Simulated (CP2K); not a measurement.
**RM1 run of CHF2O (SMILES [O]C(F)F)**

Aim: the vertical ionisation energy of CHF2O at RM1, from 2 runs. 

Program for the calculation: CP2K 2026.2.

4 further runs of the same task are left out: 1 that didn't finish, 3 set aside as unsound or not needed.

## 1. The structure to begin with

CHF2O has 5 atoms, charge 0, and is taken as a doublet. SMILES: `[O]C(F)F`. Geometry: relaxed at PBE0-D4/def2-TZVP.

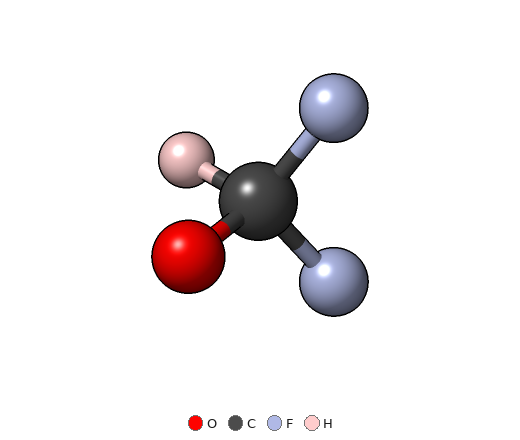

The structure, seen from a chosen angle (oxygen red, carbon dark grey, fluorine light blue, hydrogen pink).

## 2. Energy and forces at RM1

calc.inp reads:

```
&GLOBAL
 PROJECT calc
 RUN_TYPE ENERGY_FORCE
 PRINT_LEVEL MEDIUM
&END
&FORCE_EVAL
 METHOD QUICKSTEP
 &DFT
  MULTIPLICITY 2
  LSD T
  ! Quickstep
  &QS
   METHOD RM1
   EPS_DEFAULT 1.0E-10
   &SE
    &COULOMB
     CUTOFF [angstrom] 50
     RC_RANGE [angstrom] 0
    &END
    &EXCHANGE
     CUTOFF [angstrom] 50
     RC_RANGE [angstrom] 0
    &END
   &END
  &END
  ! no periodic images
  &POISSON
   PERIODIC NONE
   POISSON_SOLVER ANALYTIC
  &END
  &SCF
   SCF_GUESS ATOMIC
   EPS_SCF 1.0E-07
   MAX_SCF 100
   &DIAGONALIZATION
    ALGORITHM STANDARD
   &END
   &MIXING
    METHOD DIRECT_P_MIXING
    ALPHA 0.4
   &END
  &END
  ! extra output
  &PRINT
   &MOMENTS
    PERIODIC F
    REFERENCE COM
    MAX_MOMENT 1
   &END
   &MO ON
    ENERGIES T
    OCCUPATION_NUMBERS T
    NDIGITS 6
    &EACH
     QS_SCF 0
    &END
    ADD_LAST NUMERIC
   &END
   &HIRSHFELD OFF
   &END
  &END
 &END
 ! atoms, cell and kinds
 &SUBSYS
  &CELL
   ABC 13.9 13.8 14.2
   PERIODIC NONE
  &END
  &COORD
   UNIT bohr
   O     -1.0234757    -0.7326468     2.1503194
   C      0.0207870     0.0022677     0.0077479
   F      2.0838010    -1.3379261    -0.6477981
   F     -1.5597799    -0.0646286    -1.9870470
   H      0.5731539     1.9936611     0.3983543
  &END
  &TOPOLOGY
   &CENTER_COORDINATES
   &END
  &END
 &END
 &PRINT
  &FORCES ON
  &END
 &END
&END
```

On the command line:

```sh
$ OMP_NUM_THREADS=1 cp2k.psmp calc.inp > calc.out
```

Standard output:

```text
CP2K| version string:                                       CP2K version 2026.2
[...]
 GLOBAL| Method name                                                        CP2K
[...]
 GLOBAL| Run type                                                   ENERGY_FORCE
[...]
                             - Atoms:                                          5
[...]
                             - Spherical basis functions:                     17
[...]
 Number of electrons:                                                         13
[...]
     1 P_Mix/Diag. 0.40E+00    0.0     0.36256283       -48.2716472106 -4.83E+01
[...]
    27 DIIS/Diag.  0.13E-06    0.0     0.00000008       -52.5316190642 -1.14E-13
  *** SCF run converged in    27 steps ***
  Core-core repulsion energy [eV]:                           1690.23474874092085
  Core Hamiltonian energy [eV]:                             -2402.90343369366519
  Two-electron integral energy [eV]:                        -1433.57873202079440
  Electronic energy [eV]:                                   -3119.69279970406251
  Total energy [eV]:                                        -1429.45805096314166
  Atomic reference energy [eV]:                              1424.95064591953837
  Heat of formation [kcal/mol]:                              -103.94323784115983
[...]
 SE_DIPOLE| Moment [Debye]         -0.41589604      -1.67771464      -0.46336425
 SE_DIPOLE| Derivative [a.u.]       0.00000000       0.00000000       0.00000000
 ENERGY| Total FORCE_EVAL ( QS ) energy [hartree]            -52.531619064229631
 FORCES| Atomic forces [hartree/bohr]
 FORCES|   Atom     x               y               z               |f|
 FORCES|      1 -1.24859870E-02 -1.73063681E-02  1.75017824E-02   2.75993231E-02
 FORCES|      2  1.76198047E-02  1.47412385E-02 -3.39076684E-02   4.09571924E-02
 FORCES|      3 -1.37198676E-02 -4.56167243E-03  2.13954670E-03   1.46157888E-02
 FORCES|      4  4.31702926E-03 -1.08665836E-02  8.77657167E-03   1.46201091E-02
 FORCES|      5  4.26902067E-03  1.79933856E-02  5.48976758E-03   1.92905161E-02
 FORCES| Sum     2.49800181E-15 -4.44089210E-16 -1.60982339E-15
 FORCES| Total atomic force                                       3.00478944E-15
[...]
```

Run time: 0.92 s. Hardware: 1 thread of Intel Xeon 6975P-C (Granite Rapids), shared host; peak memory 0.18 GiB.

## 3. The singlet cation at the same level

mol.inp reads:

```
&GLOBAL
   PROJECT mol
   RUN_TYPE ENERGY_FORCE
   PRINT_LEVEL MEDIUM
&END GLOBAL

&FORCE_EVAL
   METHOD QUICKSTEP
   &DFT
      CHARGE 1
      MULTIPLICITY 1
      &QS
         METHOD RM1
         EPS_DEFAULT 1.0E-10
         &SE
            &COULOMB
               CUTOFF [angstrom] 50
               RC_RANGE [angstrom] 0
            &END COULOMB
            &EXCHANGE
               CUTOFF [angstrom] 50
               RC_RANGE [angstrom] 0
            &END EXCHANGE
         &END SE
      &END QS
      &POISSON
         PERIODIC NONE
         POISSON_SOLVER ANALYTIC
      &END POISSON
      &SCF
         SCF_GUESS ATOMIC
         EPS_SCF 1.0E-07
         MAX_SCF 40
         &OT ON
            MINIMIZER DIIS
            PRECONDITIONER FULL_SINGLE_INVERSE
         &END OT
         &OUTER_SCF
            EPS_SCF 1.0E-07
            MAX_SCF 10
         &END OUTER_SCF
      &END SCF
      &PRINT
         &MOMENTS
            PERIODIC F
            REFERENCE COM
            MAX_MOMENT 1
         &END MOMENTS
         &MO_CUBES
            NLUMO 1
            NHOMO -1
            WRITE_CUBE F
         &END MO_CUBES
         &HIRSHFELD OFF
         &END HIRSHFELD
      &END PRINT
   &END DFT
   &SUBSYS
      &CELL
         ABC [angstrom] 13.9 13.8 14.2
         PERIODIC NONE
      &END CELL
      &COORD
         UNIT bohr
         O     -1.0234757    -0.7326468     2.1503194
         C      0.0207870     0.0022677     0.0077479
         F      2.0838010    -1.3379261    -0.6477981
         F     -1.5597799    -0.0646286    -1.9870470
         H      0.5731539     1.9936611     0.3983543
      &END COORD
      &TOPOLOGY
         &CENTER_COORDINATES
         &END CENTER_COORDINATES
      &END TOPOLOGY
   &END SUBSYS
   &PRINT
      &FORCES ON
      &END FORCES
   &END PRINT
&END FORCE_EVAL
```

On the command line:

```sh
$ OMP_NUM_THREADS=1 cp2k.psmp mol.inp > mol.out
```

Standard output:

```text
CP2K| version string:                                       CP2K version 2026.2
[...]
 GLOBAL| Method name                                                        CP2K
[...]
 GLOBAL| Run type                                                   ENERGY_FORCE
[...]
                             - Atoms:                                          5
[...]
                             - Spherical basis functions:                     17
[...]
 Number of electrons:                                                         24
[...]
     1 OT DIIS     0.80E-01    0.0     0.42485608       -48.4903515633 -4.85E+01
[...]
    19 OT DIIS     0.80E-01    0.0     0.00000010       -52.0477723177 -2.09E-12
  *** SCF run converged in    19 steps ***
  Core-core repulsion energy [eV]:                           1690.23474874092085
  Core Hamiltonian energy [eV]:                             -2335.15998234285962
  Two-electron integral energy [eV]:                        -1542.73335562706598
  Electronic energy [eV]:                                   -3106.52666015639261
  Total energy [eV]:                                        -1416.29191141547176
  Atomic reference energy [eV]:                              1424.95064591953837
  Heat of formation [kcal/mol]:                               199.67517701497110
[...]
 SE_DIPOLE| Moment [Debye]         -0.10740779      -3.19234420      -2.74279163
 SE_DIPOLE| Derivative [a.u.]       0.00000000       0.00000000       0.00000000
 *** WARNING in qs_scf_post_se.F:140 :: Printing of MO cube files not ***
 *** implemented for Semi-Empirical method.                           ***
 ENERGY| Total FORCE_EVAL ( QS ) energy [hartree]            -52.047772317697543
 FORCES| Atomic forces [hartree/bohr]
 FORCES|   Atom     x               y               z               |f|
 FORCES|      1  1.65992209E-02  3.02487492E-02 -1.64194312E-02   3.82114993E-02
 FORCES|      2 -2.15647631E-02 -1.06948721E-01 -4.29988445E-02   1.17268788E-01
 FORCES|      3 -1.66946324E-02  1.94811198E-02  9.64200908E-03   2.74079024E-02
 FORCES|      4  1.50537310E-02  8.38493740E-03  2.13189876E-02   2.74120635E-02
 FORCES|      5  6.60644358E-03  4.88339148E-02  2.84572790E-02   5.69052991E-02
 FORCES| Sum     8.60422844E-16 -1.11022302E-16  3.05311332E-16
 FORCES| Total atomic force                                       9.19711059E-16
[...]
```

Run time: 1.1 s. Hardware: 1 thread of Intel Xeon 6975P-C (Granite Rapids), shared host; peak memory 0.18 GiB.

## 4. Outcome

Level: RM1.

```
                                                 quantity            value
                              doublet CHF2O: total energy     -52.53162 Eh
                             doublet CHF2O: dipole moment           1.79 D
        doublet CHF2O: HOMO energy (highest over α and β)        -13.28 eV
 doublet CHF2O: heat of formation at this unrelaxed shape  -103.9 kcal/mol
                  doublet CHF2O: largest force on an atom       2.106 eV/Å
                             singlet cation: total energy     -52.04777 Eh
singlet cation: heat of formation at this unrelaxed shape   199.7 kcal/mol
                 singlet cation: largest force on an atom       6.030 eV/Å
       vertical ionisation energy (to the singlet cation)        13.166 eV
```

**Reading.** Removing an electron at fixed nuclei costs 13.17 eV (1270 kJ/mol). The largest force (doublet CHF2O) is 2.11 eV/Å: the shape isn't a stationary point for this species at this level. Only the singlet of the ionised species was computed; a triplet could lie lower.
